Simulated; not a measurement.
**doublet [C5H8O2]+: levels of theory compared**

Aim: a comparison of 6 runs (UHF/STO-3G, UHF/3-21G, U-revPBE/6-31G*, UBHLYP/6-31G*, UPBE/6-31G*, UCCSD/6-31G*) of doublet [C5H8O2]+. 

Program for the calculation: unnamed code.

34 further runs of the same task are left out: 34 set aside as unsound or not needed. Runs told in other sessions of the task aren't counted.

## 1. Starting point

The species is [C5H8O2]+ (15 atoms), meant as a doublet with charge +1. SMILES of the parent species: `CC(=O)CC(C)=O`. The coordinates come from a PBE0-D4/def2-TZVP relaxation. This is one conformer, not always the lowest. That shape belongs to the parent species and isn't relaxed for this state.

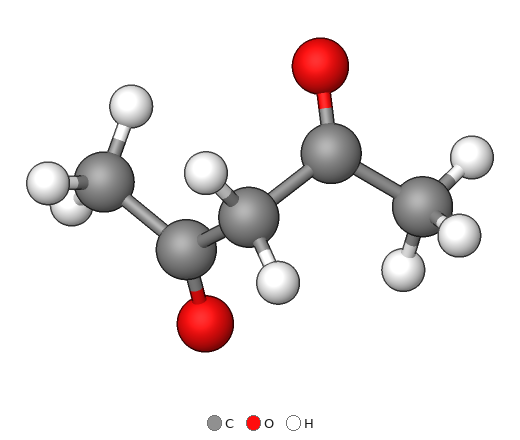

The structure, seen from a chosen angle (carbon grey, oxygen red, hydrogen white).

## 2. The energy at UHF/STO-3G (run 1)

The input, input.yaml:

```yaml
basis:
  gaussian: {orbitals: STO-3G}
crystal:
  periodic: [false, false, false]
  atoms:
    - symbol: C
      position_ang: [-0.101350, -2.176260, 0.459350]
    - symbol: C
      position_ang: [-0.292840, -1.066230, -0.528460]
    - symbol: O
      position_ang: [-1.249500, -0.984600, -1.256160]
    - symbol: C
      position_ang: [0.782500, 0.012620, -0.531700]
    - symbol: C
      position_ang: [0.360910, 1.067960, 0.482600]
    - symbol: C
      position_ang: [-0.513090, 2.165850, -0.042170]
    - symbol: O
      position_ang: [0.689740, 0.977840, 1.638090]
    - symbol: H
      position_ang: [0.759330, -2.781860, 0.159210]
    - symbol: H
      position_ang: [-0.990850, -2.801430, 0.505780]
    - symbol: H
      position_ang: [0.134290, -1.760140, 1.442950]
    - symbol: H
      position_ang: [0.837130, 0.435500, -1.534790]
    - symbol: H
      position_ang: [1.744330, -0.394160, -0.219670]
    - symbol: H
      position_ang: [-1.331490, 1.739380, -0.629090]
    - symbol: H
      position_ang: [0.068180, 2.795240, -0.723080]
    - symbol: H
      position_ang: [-0.897290, 2.770290, 0.777130]
total_charge: 1
magnetization: {spin_polarized: true, initial_magnetization: 1}
hamiltonian: {xc: hf}
accuracy: high
output: {orbitals: {seedname: orbitals}}
```

On the command line:

```bash
dft run input.yaml --threads 1 --pin off --max-ram 3480MiB --events-out events.jsonl --progress --plain --runs-dir runs
```

The program printed:

```text
Warning: RAYON_NUM_THREADS=1 ignored (pool sized by the plan → 1); use --threads N
Functional definition: HF
  name "HF"
  exchange = exact_x
  correlation = 0
980 factors; integrals over basis functions are off by at most 4.9e-9 eV
mean field evaluation 1: about -9218.5944 eV, gradient 3.4e1 eV
mean field evaluation 2: about -9218.9074 eV, gradient 3.4e1 eV
mean field evaluation 4: about -9226.3278 eV, gradient 3.4e0 eV
mean field evaluation 8: about -9227.1424 eV, gradient 7.9e-1 eV
mean field evaluation 16: about -9227.1863 eV, gradient 8.5e-2 eV
mean field evaluation 32: about -9227.8454 eV, gradient 5.4e-1 eV
mean field -9227.87418768 eV, -339.1181215193 hartree, gradient 2.4e-8 eV, S^2 1.053371; 1 other end points of the search recorded, 0 dependent functions left out
reference -9227.87418768 eV, -339.1181215193 hartree; 27, 26 occupied and 16, 17 virtual orbitals, 980 factors
Total energy: -9227.87418768 eV, -339.1181215193 hartree
```

It took 3.9 s on 1 thread of Arm Neoverse V1, shared host; peak memory 0.12 GiB.

## 3. A single-point energy at UHF/3-21G (run 2)

The input, job.yaml:

```yaml
crystal:
  periodic: [false, false, false]
  atoms:
    - symbol: C
      position_ang: [-0.101350, -2.176260, 0.459350]
    - symbol: C
      position_ang: [-0.292840, -1.066230, -0.528460]
    - symbol: O
      position_ang: [-1.249500, -0.984600, -1.256160]
    - symbol: C
      position_ang: [0.782500, 0.012620, -0.531700]
    - symbol: C
      position_ang: [0.360910, 1.067960, 0.482600]
    - symbol: C
      position_ang: [-0.513090, 2.165850, -0.042170]
    - symbol: O
      position_ang: [0.689740, 0.977840, 1.638090]
    - symbol: H
      position_ang: [0.759330, -2.781860, 0.159210]
    - symbol: H
      position_ang: [-0.990850, -2.801430, 0.505780]
    - symbol: H
      position_ang: [0.134290, -1.760140, 1.442950]
    - symbol: H
      position_ang: [0.837130, 0.435500, -1.534790]
    - symbol: H
      position_ang: [1.744330, -0.394160, -0.219670]
    - symbol: H
      position_ang: [-1.331490, 1.739380, -0.629090]
    - symbol: H
      position_ang: [0.068180, 2.795240, -0.723080]
    - symbol: H
      position_ang: [-0.897290, 2.770290, 0.777130]
basis:
  gaussian:
    orbitals: 3-21G.json
output: {orbitals: {seedname: orbitals}}
magnetization:
  spin_polarized: true
  initial_magnetization: 1
accuracy: high
hamiltonian:
  xc: hf
total_charge: 1
```

The basis set 3-21G is read from a file made from the Basis Set Exchange's data (not shown).

On the command line:

```bash
dft run job.yaml --threads 1 --pin off --max-ram 3480MiB --events-out events.jsonl --progress --plain --runs-dir runs
```

The program printed, shortened:

```text
Warning: RAYON_NUM_THREADS=1 ignored (pool sized by the plan → 1); use --threads N
[... 2 set-up lines as earlier in the session ...]
[...]
1935 factors; integrals over basis functions are off by at most 1.2e-8 eV
[...]
mean field -9292.32904345 eV, -341.4867937801 hartree, gradient 2.8e-8 eV, S^2 0.828211; 3 other end points of the search recorded, 0 dependent functions left out
reference -9292.32904345 eV, -341.4867937801 hartree; 27, 26 occupied and 52, 53 virtual orbitals, 1935 factors
Total energy: -9292.32904345 eV, -341.4867937801 hartree
```

Wall time 15 s (1 thread of Arm Neoverse V1, shared host); peak memory 0.32 GiB.

Run 3 isn't shown in full; the table further down has it.

## 4. The energy at UBHLYP/6-31G(d) (spherical functions) (run 4)

The input, run.yaml:

```yaml
crystal:
  periodic: [false, false, false]
  atoms:
    - {symbol: C, position_ang: [-0.101350, -2.176260, 0.459350]}
    - {symbol: C, position_ang: [-0.292840, -1.066230, -0.528460]}
    - {symbol: O, position_ang: [-1.249500, -0.984600, -1.256160]}
    - {symbol: C, position_ang: [0.782500, 0.012620, -0.531700]}
    - {symbol: C, position_ang: [0.360910, 1.067960, 0.482600]}
    - {symbol: C, position_ang: [-0.513090, 2.165850, -0.042170]}
    - {symbol: O, position_ang: [0.689740, 0.977840, 1.638090]}
    - {symbol: H, position_ang: [0.759330, -2.781860, 0.159210]}
    - {symbol: H, position_ang: [-0.990850, -2.801430, 0.505780]}
    - {symbol: H, position_ang: [0.134290, -1.760140, 1.442950]}
    - {symbol: H, position_ang: [0.837130, 0.435500, -1.534790]}
    - {symbol: H, position_ang: [1.744330, -0.394160, -0.219670]}
    - {symbol: H, position_ang: [-1.331490, 1.739380, -0.629090]}
    - {symbol: H, position_ang: [0.068180, 2.795240, -0.723080]}
    - {symbol: H, position_ang: [-0.897290, 2.770290, 0.777130]}
basis:
  gaussian:
    orbitals: 6-31G_st_-spherical.json
total_charge: 1
magnetization:
  spin_polarized: true
  initial_magnetization: 1
hamiltonian:
  xc: {name: BHLYP}
accuracy: high
output: {orbitals: {seedname: orbitals}}
```

The basis set 6-31G* is read from a file made from the Basis Set Exchange's data (not shown).

On the command line:

```bash
dft run run.yaml --threads 1 --pin off --max-ram 3480MiB --events-out events.jsonl --progress --plain --runs-dir runs
```

The program printed:

```text
Warning: RAYON_NUM_THREADS=1 ignored (pool sized by the plan → 1); use --threads N
Functional definition: BHLYP
  name "BHLYP"
  parameter a = 0.5
  exchange = (1 - a)*b88_x + a*exact_x
  correlation = lyp_c
2834 factors; integrals over basis functions are off by at most 4.3e-9 eV
mean field evaluation 1: about -9386.6294 eV, gradient 4.3e1 eV
mean field evaluation 2: about -9385.8128 eV, gradient 4.9e1 eV
mean field evaluation 4: about -9394.2188 eV, gradient 2.2e0 eV
mean field evaluation 8: about -9394.3336 eV, gradient 4.4e-1 eV
mean field evaluation 16: about -9394.3418 eV, gradient 8.7e-3 eV
mean field evaluation 32: about -9394.3914 eV, gradient 1.7e-8 eV
mean field -9394.39142865 eV, -345.2375172557 hartree, gradient 3.1e-8 eV, S^2 0.766673; 2 other end points of the search recorded, 0 dependent functions left out
reference -9394.39145412 eV, -345.2375181917 hartree; 27, 26 occupied and 87, 88 virtual orbitals, 2834 factors
Total energy: -9394.39145412 eV, -345.2375181917 hartree
```

Wall time 73 s (1 thread of Arm Neoverse V1, shared host); peak memory 0.69 GiB.

Run 5 isn't shown in full; the table further down has it.

## 5. A single-point energy at UCCSD/6-31G(d) (spherical functions) (run 6)

The input, in.yaml:

```yaml
crystal:
  periodic: [false, false, false]
  atoms:
    - {symbol: C, position_ang: [-0.101350, -2.176260, 0.459350]}
    - {symbol: C, position_ang: [-0.292840, -1.066230, -0.528460]}
    - {symbol: O, position_ang: [-1.249500, -0.984600, -1.256160]}
    - {symbol: C, position_ang: [0.782500, 0.012620, -0.531700]}
    - {symbol: C, position_ang: [0.360910, 1.067960, 0.482600]}
    - {symbol: C, position_ang: [-0.513090, 2.165850, -0.042170]}
    - {symbol: O, position_ang: [0.689740, 0.977840, 1.638090]}
    - {symbol: H, position_ang: [0.759330, -2.781860, 0.159210]}
    - {symbol: H, position_ang: [-0.990850, -2.801430, 0.505780]}
    - {symbol: H, position_ang: [0.134290, -1.760140, 1.442950]}
    - {symbol: H, position_ang: [0.837130, 0.435500, -1.534790]}
    - {symbol: H, position_ang: [1.744330, -0.394160, -0.219670]}
    - {symbol: H, position_ang: [-1.331490, 1.739380, -0.629090]}
    - {symbol: H, position_ang: [0.068180, 2.795240, -0.723080]}
    - {symbol: H, position_ang: [-0.897290, 2.770290, 0.777130]}
basis:
  gaussian:
    orbitals: 6-31G_st_-spherical.json
total_charge: 1
magnetization:
  spin_polarized: true
  initial_magnetization: 1
correlation:
  method: ccsd
  frozen_orbitals: {C: 1, H: 0, O: 1}
accuracy: high
scf:
  omitted_lower_state_checks: [cluster_reference, increment]
```

The basis set 6-31G* is read from a file made from the Basis Set Exchange's data (not shown).

On the command line:

```bash
dft run in.yaml --threads 1 --pin off --max-ram 3480MiB --events-out events.jsonl --progress --plain --runs-dir runs
```

The program printed:

```text
Warning: RAYON_NUM_THREADS=1 ignored (pool sized by the plan → 1); use --threads N
[... 15 lines left out ...]
7 core orbitals not correlated: weight in the atoms' cores, before any rotation towards them, 1.000 or more for the frozen orbitals, at most 0.000 for the correlated occupied ones
[... 40 lines left out ...]
Total energy: -9371.86369998 eV, -344.4096384967 hartree
Checks for a lower state left out: cluster_reference, increment
```

Wall time 7.4 min (1 thread of Arm Neoverse V1, shared host); peak memory 2.9 GiB.

## 6. All runs side by side

| run | level | frozen core orbitals | energy (Eh) | HOMO energy (eV) | LUMO energy (eV) | ⟨S²⟩ | wall time |
| --- | --- | --- | --- | --- | --- | --- | --- |
| 1 | UHF/STO-3G | – | -339.118122 | -14.23 | -3.10 | 1.053 | 3.9 s |
| 2 | UHF/3-21G | – | -341.486794 | -16.22 | -5.77 | 0.828 | 15 s |
| 3 | U-revPBE/6-31G* (spherical functions) | – | -345.370365 | -12.04 | -11.66 | 0.755 | 38 s |
| 4 | UBHLYP/6-31G* (spherical functions) | – | -345.237518 | -13.91 | -10.29 | 0.767 | 73 s |
| 5 | UPBE/6-31G* (spherical functions) | – | -345.049605 | -12.10 | -11.74 | 0.754 | 33 s |
| 6 | UCCSD/6-31G* (spherical functions) | 7 | -344.409638 | – | – | 0.780 | 7.4 min |

## 7. Summary of results

```
                                          quantity          value
                               run 6: total energy  -344.40964 Eh
run 6: correlation energy (7 core orbitals frozen)    -1001.1 mEh
          run 6: ⟨S²⟩ of the reference determinant          0.780
                              run 6: T1 diagnostic          0.036
```

**Reading.** Totals of different functionals can't be ranked against each other. In run 1 the basis is minimal, so the values are rough. Spin contamination of the reference: run 1 ⟨S²⟩ = 1.05. All runs together took 10 min, the longest 7.4 min.
